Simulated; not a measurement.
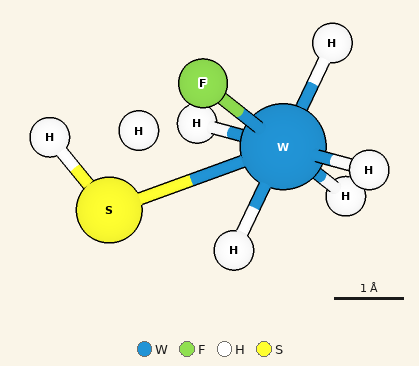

Figure 1. The starting structure (ball-and-stick view, seen at a tilt). Sticks mark near contacts. Bond lengths as drawn: F–W 2.20 Å, H–S 1.40 Å, H–W 1.72 Å and S–W 2.72 Å.

**WH7SF: geometry relaxation**

System: WH7SF.
Method: RKS PBE0-D4/def2-SVP.

The input holds or restrains some coordinates. It belongs to a series of runs on one base structure; here: pulled along the bonds that form and break, towards end A.

## The program's output
```
The last accepted step is kept in [file] (removed where the run ends without a failure and the disk answers)
Engine: dft, aarch64-unknown-linux-gnu
Functional definition: PBE0
  parameter a = 0.25
  parameter kappa = 0.804
  parameter beta = 0.06672455060314922
  exchange = (1 - a)*pbe_x(kappa = kappa, mu = beta*pi^2/3) + a*exact_x
  correlation = pbe_c(beta = beta)
1057 factors; integrals over basis functions are off by at most 3.6e-4 eV
mean field evaluation 1: about -15469.5056 eV, gradient 3.2e1 eV
mean field evaluation 2: about -15465.0382 eV, gradient 6.0e1 eV
mean field evaluation 4: about -15471.8996 eV, gradient 3.1e0 eV
mean field evaluation 8: about -15471.9822 eV, gradient 5.7e-1 eV
mean field evaluation 16: about -15471.9896 eV, gradient 9.9e-3 eV
mean field evaluation 32: about -15471.9896 eV, gradient 4.2e-5 eV
mean field -15471.98956452 eV, -568.5851292048 hartree, gradient 1.5e-5 eV, S^2 0.000000; 4 other end points of the search recorded, 0 dependent functions left out
the calculation of the forces begins
reference -15471.98960953 eV, -568.5851308589 hartree; 23, 23 occupied and 76, 76 virtual orbitals, 1057 factors
relax step   1: F+E_penalty+E_count = -15472.17773361 eV  Δ(F+E_penalty+E_count) = +0.000e0 eV  max|allowed force component| = 4.117e0 eV/Å  E_restraint = 27.06321077 eV  max|allowed force component, restraints' pulls added| = 2.413e1 eV/Å  Δτ_max = 0.0000 Å  (94 SCF iters, accepted)
  distance W 0 - S 7 = 2.7200 Å
  distance H 9 - F 1 = 1.2677 Å
  distance W 0 - F 1 = 2.2000 Å
  distance H 9 - S 7 = 1.7812 Å
these checks for a lower state are left out or cut short: starts, cluster_reference, orbital_swaps, neighbouring_geometries, increment
1057 factors; integrals over basis functions are off by at most 5.0e-4 eV
mean field -15471.76374846 eV, -568.5768306177 hartree, gradient 1.0e-5 eV, S^2 0.000000; 0 other end points of the search recorded, 0 dependent functions left out
[... from here on the field's lines of each further geometry are left out, up to the last ...]
relax step   2: F+E_penalty+E_count = -15471.94993006 eV  Δ(F+E_penalty+E_count) = +2.278e-1 eV  max|allowed force component| = 6.991e0 eV/Å  E_restraint = 11.74576399 eV  max|allowed force component, restraints' pulls added| = 1.762e1 eV/Å  Δτ_max = 0.1931 Å  (59 SCF iters, accepted)
relax step   3: F+E_penalty+E_count = -15472.87696837 eV  Δ(F+E_penalty+E_count) = -9.270e-1 eV  max|allowed force component| = 4.979e0 eV/Å  E_restraint = 3.71603787 eV  max|allowed force component, restraints' pulls added| = 8.225e0 eV/Å  Δτ_max = 0.1966 Å  (61 SCF iters, accepted)
relax step   4: F+E_penalty+E_count = -15474.21867112 eV  Δ(F+E_penalty+E_count) = -1.342e0 eV  max|allowed force component| = 2.238e0 eV/Å  E_restraint = 0.52265366 eV  max|allowed force component, restraints' pulls added| = 3.484e0 eV/Å  Δτ_max = 0.1946 Å  (53 SCF iters, accepted)
relax step   5: F+E_penalty+E_count = -15475.84812866 eV  Δ(F+E_penalty+E_count) = -1.629e0 eV  max|allowed force component| = 2.094e0 eV/Å  E_restraint = 0.03258283 eV  max|allowed force component, restraints' pulls added| = 2.094e0 eV/Å  Δτ_max = 0.1948 Å  (43 SCF iters, accepted)
relax step   6: F+E_penalty+E_count = -15476.94735644 eV  Δ(F+E_penalty+E_count) = -1.099e0 eV  max|allowed force component| = 1.669e0 eV/Å  E_restraint = 0.04382504 eV  max|allowed force component, restraints' pulls added| = 1.147e0 eV/Å  Δτ_max = 0.1947 Å  (40 SCF iters, accepted)
relax step   7: F+E_penalty+E_count = -15477.39922282 eV  Δ(F+E_penalty+E_count) = -4.519e-1 eV  max|allowed force component| = 1.833e0 eV/Å  E_restraint = 0.06298075 eV  max|allowed force component, restraints' pulls added| = 1.144e0 eV/Å  Δτ_max = 0.1990 Å  (37 SCF iters, accepted)
relax step   8: F+E_penalty+E_count = -15477.44772188 eV  Δ(F+E_penalty+E_count) = -4.850e-2 eV  max|allowed force component| = 1.374e0 eV/Å  E_restraint = 0.03488050 eV  max|allowed force component, restraints' pulls added| = 7.521e-1 eV/Å  Δτ_max = 0.1946 Å  (34 SCF iters, accepted)
relax step   9: F+E_penalty+E_count = -15477.49307221 eV  Δ(F+E_penalty+E_count) = -4.535e-2 eV  max|allowed force component| = 1.199e0 eV/Å  E_restraint = 0.03036975 eV  max|allowed force component, restraints' pulls added| = 2.048e-1 eV/Å  Δτ_max = 0.1141 Å  (33 SCF iters, accepted)
relax step  10: F+E_penalty+E_count = -15477.50626912 eV  Δ(F+E_penalty+E_count) = -1.320e-2 eV  max|allowed force component| = 7.917e-1 eV/Å  E_restraint = 0.03456346 eV  max|allowed force component, restraints' pulls added| = 2.423e-1 eV/Å  Δτ_max = 0.0670 Å  (33 SCF iters, accepted)
relax step  11: F+E_penalty+E_count = -15477.49218770 eV  Δ(F+E_penalty+E_count) = +1.408e-2 eV  max|allowed force component| = 8.209e-1 eV/Å  E_restraint = 0.02880037 eV  max|allowed force component, restraints' pulls added| = 1.697e-1 eV/Å  Δτ_max = 0.0778 Å  (33 SCF iters, rejected (line search))
the calculation of the forces begins
reference -15477.32785279 eV, -568.7813076802 hartree; 23, 23 occupied and 76, 76 virtual orbitals, 1057 factors
relax step  12: F+E_penalty+E_count = -15477.50777966 eV  Δ(F+E_penalty+E_count) = -1.511e-3 eV  max|allowed force component| = 8.909e-1 eV/Å  E_restraint = 0.02953965 eV  max|allowed force component, restraints' pulls added| = 7.060e-2 eV/Å  Δτ_max = 0.0379 Å  (35 SCF iters, accepted)
```

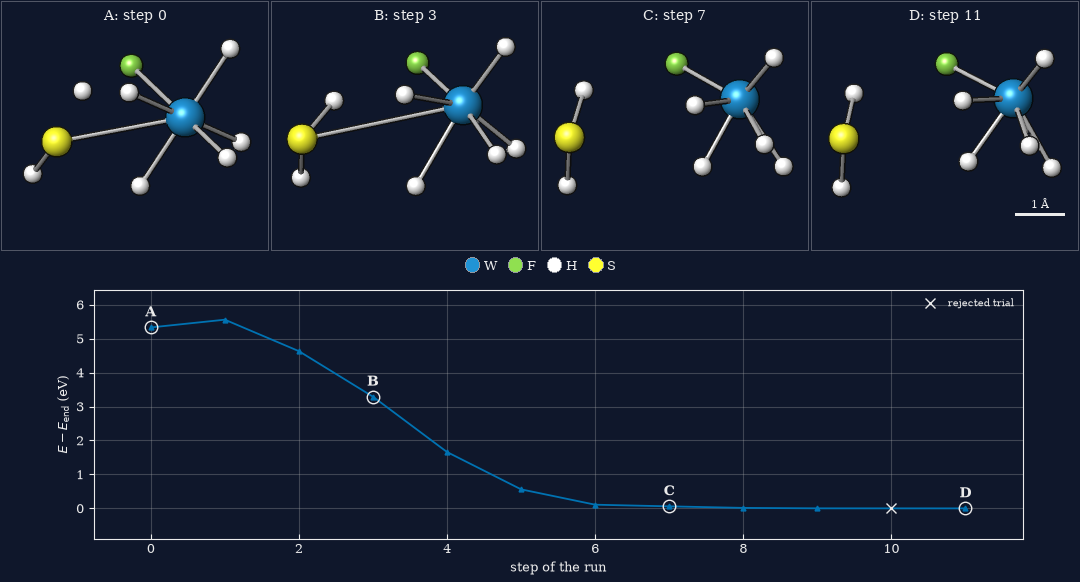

Figure 2. Frames of the restrained relaxation (ball-and-stick view, seen at a tilt) above the curves, on which the letters mark them (the first geometry is step 0 here and step 1 in the log).

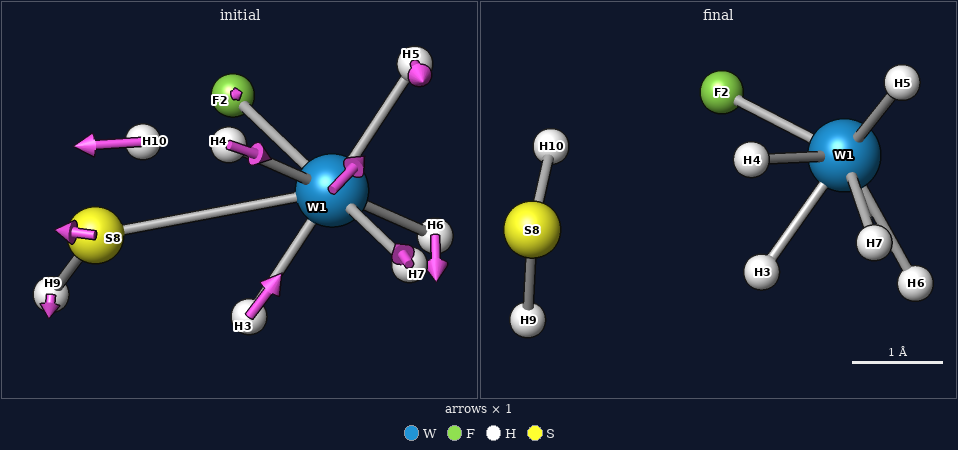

Figure 3. Before (left) and after (right) the restrained relaxation, at one scale (ball-and-stick view, seen at a tilt). The pink arrows give the displacements, at true length. H10 moves most after the best rigid fit: 0.81 Å. Largest moves by element: H 0.81 Å, W 0.70 Å, S 0.51 Å, F 0.13 Å. Among the contacts that change: W1–S8 2.720 → 3.645 Å, S8–H10 1.781 → 1.375 Å, W1–F2 2.200 → 1.876 Å, W1–H3 1.720 → 1.632 Å. New bonds form: S8–H10 (1.78 → 1.37 Å). Bonds break: W1–S8 (2.72 → 3.65 Å). Among the angles that change: H3–W1–H5 180.0° → 117.2°, H4–W1–H6 180.0° → 117.6°, F2–W1–H7 180.0° → 144.3°. After 11 geometry steps the energy has fallen by 5.330 eV. Largest force component: 4.1 eV/Å at the start, 0.89 eV/Å at the end. The line search rejected the trial step at point 10 (counted from 0) and went back. (Atoms are counted from 1 in the order of the input.)

```
  distance W 0 - S 7 = 3.6451 Å
  distance H 9 - F 1 = 2.1183 Å
  distance W 0 - F 1 = 1.8763 Å
  distance H 9 - S 7 = 1.3746 Å
1057 factors; integrals over basis functions are off by at most 8.5e-4 eV
mean field -15477.32781206 eV, -568.7813061835 hartree, gradient 1.7e-5 eV, S^2 0.000000; 1 other end points of the search recorded, 0 dependent functions left out
the calculation of the forces begins
reference -15477.32785279 eV, -568.7813076802 hartree; 23, 23 occupied and 76, 76 virtual orbitals, 1057 factors
Total energy: -15477.50782039 eV, -568.7879213677 hartree
Atom 0 at    -0.447664    -0.438025     0.327202 Å, force    -0.691446    -0.698779    -0.890858 eV/Å
Atom 1 at    -0.103352    -0.006870     2.120551 Å, force     0.111138     0.182056     0.730522 eV/Å
Atom 2 at     1.078233    -0.003260    -0.055640 Å, force     0.012951     0.012620    -0.001941 eV/Å
Atom 3 at    -0.064887     1.097640    -0.084525 Å, force     0.005468    -0.008395    -0.003958 eV/Å
Atom 4 at    -1.702600     0.266772    -0.570229 Å, force     0.004204     0.000374     0.018464 eV/Å
Atom 5 at     0.377817    -1.691018    -0.458893 Å, force     0.019828     0.002848    -0.025648 eV/Å
Atom 6 at    -0.051604    -0.072640    -1.266368 Å, force     0.014416    -0.001502     0.009939 eV/Å
Atom 7 at     2.022097     2.081168     1.243981 Å, force     0.157605     0.269312     0.703625 eV/Å
Atom 8 at     3.038016     1.213031     1.426294 Å, force     0.022850    -0.003396     0.001501 eV/Å
Atom 9 at     1.313542     1.557602     2.299128 Å, force     0.342986     0.244862    -0.541646 eV/Å
Dipole moment:    -0.227066    -0.476969     0.288120 e Å
```

## Trajectory as extended XYZ (Å, eV, eV/Å), 12 frames, from step=1 to step=12
```
10
Properties=species:S:1:pos:R:3:forces:R:3 step=1 energy=-15472.17773
W     0.0000    0.0000    0.0000    1.7219   3.0566   4.1166
F     0.0000    0.0000    2.2000    1.2479   1.1991  -0.9252
H     1.7200    0.0000    0.0000    1.9748  -1.8816  -0.7572
H     0.0000    1.7200    0.0000   -1.5811   1.7018  -1.2166
H    -1.7200    0.0000    0.0000   -0.8420  -1.1148  -0.7100
H     0.0000   -1.7200    0.0000   -0.4621  -0.9823  -0.6567
H     0.0000    0.0000   -1.7200    0.1172   0.1933   0.1900
S     1.7875    1.8621    0.8577   -1.0337  -1.8691   1.4623
H     2.8002    1.2341    1.5926   -0.0900   0.0037  -0.9688
H     0.8719    0.9082    2.0512   -1.0528  -0.3068  -0.5344
10
Properties=species:S:1:pos:R:3:forces:R:3 step=2 energy=-15471.94993
W    -0.1096   -0.1005    0.0508    3.8776   4.7150   6.9907
F    -0.0759   -0.0803    2.1241    0.1570   0.1398  -1.4424
H     1.7335   -0.0243   -0.0083    0.4868  -1.2101  -1.5056
H    -0.0194    1.7315   -0.0140   -1.0666   0.3655  -1.5920
H    -1.7424   -0.0168   -0.0095   -2.3309  -0.5530  -1.7465
H    -0.0078   -1.7431   -0.0088    0.0129  -2.1693  -1.5554
H     0.0004    0.0017   -1.7122   -0.0675  -0.0281   0.8218
S     1.8710    1.9714    0.9874   -2.3864  -2.8456   1.6654
H     2.8200    1.2229    1.5952    0.7223  -0.0217  -0.3635
H     0.9898    1.0419    1.9769    0.5950   1.6075  -1.2726
10
Properties=species:S:1:pos:R:3:forces:R:3 step=3 energy=-15472.87697
W    -0.1751   -0.1638    0.1469    3.4216   3.8839   4.9791
F    -0.1681   -0.1779    2.0739   -0.2706  -0.3251   0.0137
H     1.7309   -0.0356   -0.0392   -1.1716  -0.5664  -1.5635
H    -0.0303    1.7278   -0.0420   -0.4675  -1.1712  -1.5276
H    -1.7831   -0.0188   -0.0460   -2.0860   0.4774  -2.1092
H    -0.0026   -1.7802   -0.0411    0.8560  -1.8584  -1.9061
H    -0.0028   -0.0013   -1.6887   -0.4371  -0.4283   1.4425
S     1.9382    2.0434    1.0830   -1.9321  -1.6304   1.6085
H     2.8396    1.2203    1.5955    1.3407  -0.2379  -0.0009
H     1.1128    1.1905    1.9391    0.7467   1.8564  -0.9366
10
Properties=species:S:1:pos:R:3:forces:R:3 step=4 energy=-15474.21867
W    -0.2424   -0.2279    0.2465    1.4226   1.4766   0.0134
F    -0.2210   -0.2389    2.0945    0.1010   0.0119   1.8213
H     1.6503   -0.0383   -0.1034   -2.2380   0.0698  -0.7013
H    -0.0299    1.6508   -0.1015    0.0566  -2.2357  -0.7575
H    -1.8358    0.0275   -0.1365   -0.7452   1.0307  -1.4549
H     0.0528   -1.8254   -0.1233    1.1372  -0.5550  -1.3152
H    -0.0298   -0.0294   -1.6247   -0.3770  -0.3642   1.6164
S     2.0362    2.1543    1.2095   -0.7672  -0.5337   1.1592
H     2.8914    1.2172    1.5958    1.1538  -0.1738  -0.0893
H     1.1877    1.3146    1.9247    0.2561   1.2733  -0.2922
10
Properties=species:S:1:pos:R:3:forces:R:3 step=5 energy=-15475.84813
W    -0.3024   -0.2892    0.2917    0.4435   0.3863  -1.0538
F    -0.2065   -0.2314    2.1495    0.3669   0.3328   1.2537
H     1.4655   -0.0094   -0.1482   -2.0944   0.0458  -0.1783
H    -0.0052    1.4658   -0.1574    0.0354  -2.0924  -0.2036
H    -1.8548    0.1316   -0.2430    0.1524   0.7337  -0.8353
H     0.1606   -1.8383   -0.2211    0.7450   0.2339  -0.7701
H    -0.0531   -0.0514   -1.5120   -0.1528  -0.1402   1.2567
S     2.1014    2.2153    1.3111   -0.2707  -0.4736   0.7704
H     2.9603    1.2181    1.5796    0.5567   0.0880  -0.1663
H     1.1938    1.3933    1.9313    0.2180   0.8855  -0.0735
10
Properties=species:S:1:pos:R:3:forces:R:3 step=6 energy=-15476.94736
W    -0.3330   -0.3184    0.3432   -0.3799  -0.5831  -1.6687
F    -0.1711   -0.1851    2.1999    0.4195   0.4350   1.2777
H     1.2756   -0.0120   -0.1910   -1.1469   0.0716   0.0111
H    -0.0049    1.2772   -0.2021    0.0576  -1.1037   0.0113
H    -1.8112    0.2058   -0.3473    0.4716   0.3170  -0.3638
H     0.2460   -1.7884   -0.3212    0.2764   0.5248  -0.3019
H    -0.0534   -0.0476   -1.3779   -0.0990  -0.0713   0.6393
S     2.1148    2.2098    1.3424   -0.0411  -0.3603   0.5313
H     3.0174    1.2255    1.5634    0.1089   0.1836  -0.1137
H     1.1795    1.4375    1.9722    0.3329   0.5864  -0.0227
10
Properties=species:S:1:pos:R:3:forces:R:3 step=7 energy=-15477.39922
W    -0.3835   -0.3809    0.3855   -0.6551  -0.7089  -1.8331
F    -0.1322   -0.1237    2.2398    0.3326   0.3855   0.7250
H     1.0991    0.0102   -0.2157   -0.0190  -0.1182   0.2166
H     0.0145    1.0980   -0.2163   -0.1110   0.0294   0.2270
H    -1.7170    0.2719   -0.4805    0.3240  -0.1383   0.1764
H     0.3253   -1.7080   -0.4381   -0.1386   0.3165   0.1336
H    -0.0987   -0.0802   -1.2744   -0.0649  -0.0975   0.1045
S     2.0961    2.1643    1.2985   -0.1385  -0.3418   0.7484
H     3.0493    1.2247    1.5353   -0.1512   0.1867  -0.0625
H     1.2066    1.5279    2.1475    0.6217   0.4864  -0.4358
10
Properties=species:S:1:pos:R:3:forces:R:3 step=8 energy=-15477.44772
W    -0.3943   -0.3911    0.3595   -0.7509  -0.8238  -1.3741
F    -0.0889   -0.0514    2.1900    0.2653   0.3119   0.7583
H     1.0953   -0.0299   -0.2211    0.0177   0.0144   0.1014
H    -0.0253    1.0976   -0.2188    0.0026   0.0441   0.1073
H    -1.7067    0.2574   -0.5155    0.1545  -0.0654   0.1144
H     0.3205   -1.6947   -0.4715   -0.0734   0.1387   0.1060
H    -0.1388   -0.1354   -1.2994    0.0201   0.0187   0.0218
S     2.0659    2.1294    1.3092   -0.1999  -0.1726   0.9785
H     3.0610    1.2349    1.5279   -0.1375   0.0975  -0.0077
H     1.2709    1.5876    2.3212    0.7015   0.4366  -0.8060
10
Properties=species:S:1:pos:R:3:forces:R:3 step=9 energy=-15477.49307
W    -0.4259   -0.4288    0.3461   -0.5095  -0.4656  -1.1986
F    -0.0831    0.0104    2.1413    0.1553   0.1712   0.7526
H     1.0979   -0.0446   -0.1302   -0.1184   0.0317   0.1202
H    -0.0494    1.0952   -0.1403    0.0028  -0.1114   0.1494
H    -1.6879    0.2477   -0.5577   -0.0415   0.0059   0.0457
H     0.3499   -1.6815   -0.4838    0.0268  -0.0733   0.0380
H    -0.0843   -0.0848   -1.2646   -0.0057  -0.0534  -0.0464
S     2.0184    2.1014    1.2824    0.1006   0.2939   0.6899
H     3.0031    1.1967    1.4373    0.0778  -0.0457  -0.0088
H     1.3210    1.5928    2.3511    0.3120   0.2466  -0.5419
10
Properties=species:S:1:pos:R:3:forces:R:3 step=10 energy=-15477.50627
W    -0.4397   -0.4366    0.3266   -0.5976  -0.6816  -0.7917
F    -0.0914    0.0149    2.1163    0.1040   0.1319   0.6844
H     1.0855   -0.0025   -0.0796   -0.0543  -0.0457   0.0081
H    -0.0385    1.0989   -0.0787   -0.0559  -0.0532  -0.0585
H    -1.7031    0.2560   -0.5647    0.0003   0.0321   0.0008
H     0.3678   -1.6911   -0.4776    0.0291  -0.0024   0.0251
H    -0.0699   -0.0999   -1.2763    0.0390   0.0879  -0.0232
S     2.0162    2.0886    1.2637    0.1870   0.3636   0.6383
H     3.0122    1.1965    1.4226    0.0672  -0.0406   0.0012
H     1.3206    1.5795    2.3292    0.2813   0.2079  -0.4844
10
Properties=species:S:1:pos:R:3:forces:R:3 step=11 energy=-15477.49219 accepted=F
W    -0.4706   -0.4234    0.3183   -0.5742  -0.8209  -0.7476
F    -0.0713   -0.0370    2.1080    0.0185   0.2500   0.7854
H     1.0568    0.0080   -0.0181    0.1435   0.0676  -0.1007
H    -0.0756    1.1079   -0.1145   -0.0373  -0.0528   0.0609
H    -1.7222    0.2723   -0.5897   -0.0414   0.0503  -0.0390
H     0.4075   -1.6648   -0.4162   -0.0618  -0.0444  -0.0902
H    -0.0457   -0.0829   -1.2707    0.0144   0.0332  -0.0293
S     2.0196    2.0715    1.2438    0.1774   0.3127   0.6724
H     3.0376    1.2053    1.4159    0.0429  -0.0208   0.0040
H     1.3236    1.5475    2.3047    0.3180   0.2251  -0.5159
10
Properties=species:S:1:pos:R:3:forces:R:3 step=12 energy=-15477.50778
W    -0.4477   -0.4380    0.3272   -0.6914  -0.6988  -0.8909
F    -0.1034   -0.0069    2.1206    0.1111   0.1821   0.7305
H     1.0782   -0.0033   -0.0556    0.0130   0.0126  -0.0019
H    -0.0649    1.0976   -0.0845    0.0055  -0.0084  -0.0040
H    -1.7026    0.2668   -0.5702    0.0042   0.0004   0.0185
H     0.3778   -1.6910   -0.4589    0.0198   0.0028  -0.0256
H    -0.0516   -0.0726   -1.2664    0.0144  -0.0015   0.0099
S     2.0221    2.0812    1.2440    0.1576   0.2693   0.7036
H     3.0380    1.2130    1.4263    0.0228  -0.0034   0.0015
H     1.3135    1.5576    2.2991    0.3430   0.2449  -0.5416
```

This output came from the following input.

## Input file
```yaml
crystal:
  periodic: [false, false, false]
  atoms:
    - { symbol: W, position_ang: [0.0, 0.0, 0.0] }
    - { symbol: F, position_ang: [0.0, 0.0, 2.2] }
    - { symbol: H, position_ang: [1.72, 0.0, 0.0] }
    - { symbol: H, position_ang: [0.0, 1.72, 0.0] }
    - { symbol: H, position_ang: [-1.72, 0.0, 0.0] }
    - { symbol: H, position_ang: [0.0, -1.72, 0.0] }
    - { symbol: H, position_ang: [0.0, 0.0, -1.72] }
    - { symbol: S, position_ang: [1.7875, 1.8621, 0.8577] }
    - { symbol: H, position_ang: [2.8002, 1.2341, 1.5926] }
    - { symbol: H, position_ang: [0.8719, 0.9082, 2.0512] }
basis:
  gaussian: { orbitals: def2-SVP }
hamiltonian:
  xc: pbe0
  dispersion: d4
relax:
  f_tol: 0.15
  max_steps: 25
  restrain:
    - { distance: [0, 7], at: 3.62, k: 30.0 }
    - { distance: [9, 1], at: 2.12, k: 30.0 }
    - { distance: [0, 1], at: 1.85, k: 30.0 }
    - { distance: [9, 7], at: 1.4, k: 30.0 }
```

Command:
```bash
dft run input.yaml --threads 2 --pin off --max-ram 3072MiB --backend cpu --events-out ev --progress --plain --runs-dir out
```

## Results in brief

```csv
quantity,value
outcome,converged under the restraints of the input
total energy,−15477.5078 eV
mean-field energy,−15477.3279 eV
"largest force (length of the vector) at the end, held atoms and coordinates included",1.327 eV/Å
hardware,"2 threads of Arm Neoverse V2, 24 GiB of memory available, shared host"
wall time,39 s (CPU time 75 s)
peak memory,0.21 GiB
```
